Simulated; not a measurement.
# Free-standing triangular Fe monolayer, spacing 3.024 A: how its atoms lie

Free-standing triangular Fe monolayer, spacing 3.024 A; a = 3.024 Å in the plane. The picture shows the structure after relaxing the atoms with PBEsol.

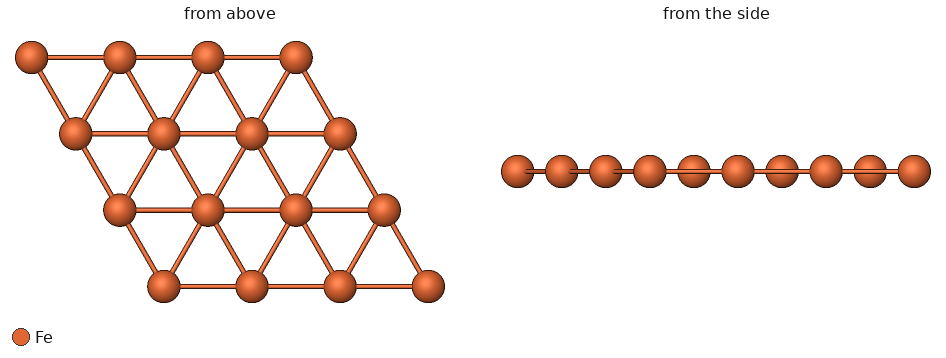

All atoms lie in one plane. Around each Fe lie six Fe, 3.02 Å away.

Measured cost: 1.6 s on 4 threads of Arm Neoverse V2, shared host (relaxation of atoms, PBEsol, spin-polarised, Fe, 1 atom, k-mesh 16×16×1, cutoff 420 eV).
